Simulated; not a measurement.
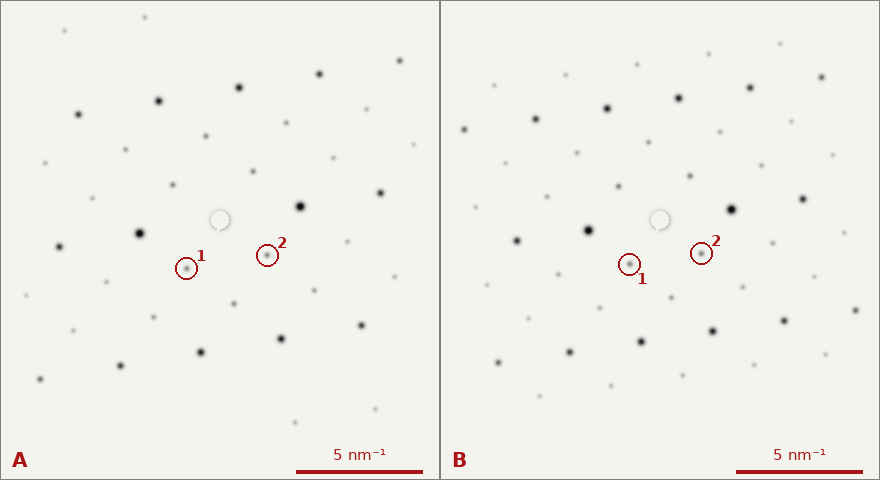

Kinematic electron diffraction patterns (120 kV, B = 0.5 Å², same scale) along [001] of the run's own cell, for the start and the end of one relaxation of K2Sr with the program, DFT PBE, scalar-relativistic, plane waves, PAW. k mesh 14×14×14. The start is a generated model structure, and the relaxation ends in the nearest stationary point of its symmetry, not necessarily the ground state. Spot 1 is -1 0 0 and spot 2 is 0 -1 0 in both.

Start structure:

```
K Sr
1.0
    -2.45866    2.45866    8.15177
     2.45866   -2.45866    8.15177
     2.45866    2.45866   -8.15177
K Sr
2 1
Direct
  0.66860 0.66860 0.00000
  0.33140 0.33140 0.00000
  0.00000 0.00000 0.00000
```

Q: Which pattern belongs to the start structure, and which to the relaxed one?

A: B is the start: its cell gives d(1) = 4.708 Å, d(2) = 4.708 Å and an angle of 85.2°. A is the relaxed structure, with d(1) = 4.269 Å (-9.3 %), d(2) = 4.269 Å (-9.3 %) and 87.6°.

Q: Summarise the relaxation behind the change.

A: The volume changed by +0.5 % to 66.05 Å³ an atom; with the mean shift removed, the atoms moved by up to 0.14 Å relative to the cell; the space group stayed I4/mmm (No. 139); the free energy fell by 24 meV an atom. Relaxed cell: a = 10.865 Å, b = 10.865 Å, c = 10.865 Å, α = 156.84°, β = 156.84°, γ = 32.98°.

Run time: the PBE cell relaxation behind this (3 atoms in its input) took 14 min on one thread of Arm Neoverse V2, with a peak memory of 0.93 GiB. The command was `dft run input.yaml --threads 1 --pin off --max-ram 2560MiB --backend cpu --events-out ev --progress --plain --runs-dir out`. The host was shared, and the program was a development build.
